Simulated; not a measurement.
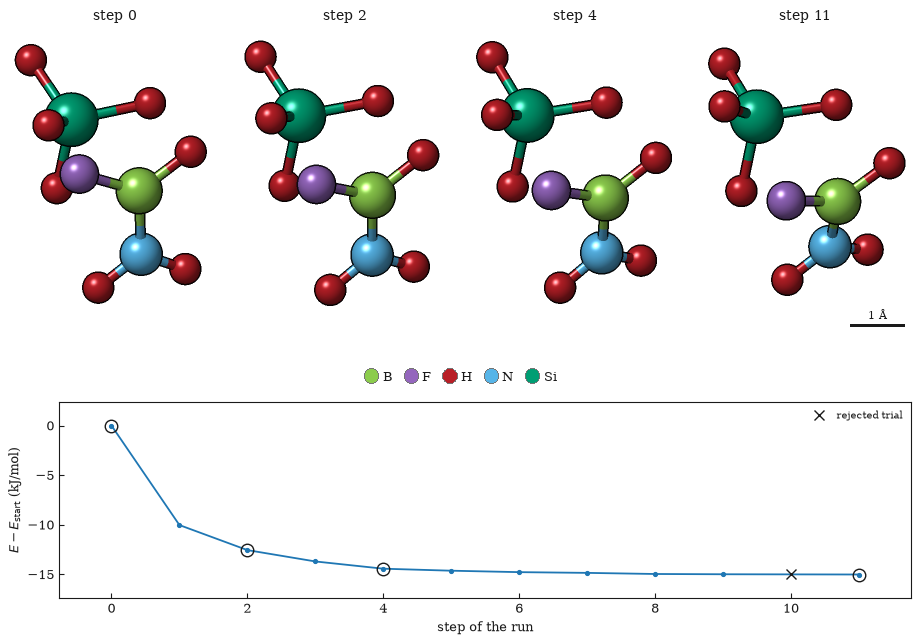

Frames of a relaxation of BSiNH$_{7}$F, marked on the history of the run. Style: ball-and-stick. Shown from a free direction.

The run was meant to prepare an end point of a later path (reaction) calculation, from a guessed geometry; whether the relaxed structure still is that end point isn't judged here.

Theory: RKS PBE0-D4/6-31G* in the program. Set-up: no spin polarisation; force threshold 0.03 eV/Å; at most 50 steps.

> Describe the path.

The energy falls by 15.0 kJ/mol in 10 accepted moves (11 points after the start). The largest force component goes from 0.52 to 0.016 eV/Å. The line search rejected the trial step at point 10 of the run, counted from 0. The forces were under the threshold at step 8 (counted from 0), but the run went on from there. The atom that moves furthest after the best rigid fit is the F atom (0.84 Å). Largest moves by element: F 0.84 Å, H 0.52 Å, B 0.42 Å, Si 0.25 Å, N 0.14 Å. Among the contacts that change: H–Si 1.471 → 1.486 Å, H–Si 1.496 → 1.490 Å, B–F 1.332 → 1.337 Å. Cost: 45 s on 1 thread of Arm Neoverse V1, with other jobs on the host, peak memory 0.15 GiB. From step 0 to 2: the F atom moves most (0.39 Å), energy −12.6 kJ/mol. From step 2 to 4: the F atom moves most (0.20 Å), energy −1.87 kJ/mol. From step 4 to 11: the F atom moves most (0.26 Å), energy −0.59 kJ/mol.

| step | E − E(0), kJ/mol | largest force component, eV/Å | note |
| --- | --- | --- | --- |
| 0 | 0.00 | 0.5245 |  |
| 1 | -10.03 | 0.1435 |  |
| 2 | -12.56 | 0.4041 |  |
| 3 | -13.70 | 0.3279 |  |
| 4 | -14.43 | 0.0659 |  |
| 5 | -14.63 | 0.0752 |  |
| 6 | -14.78 | 0.1422 |  |
| 7 | -14.85 | 0.1668 |  |
| 8 | -14.97 | 0.0268 |  |
| 9 | -14.99 | 0.0504 |  |
| 10 | -14.94 | 0.1097 | rejected |
| 11 | -15.02 | 0.0158 |  |
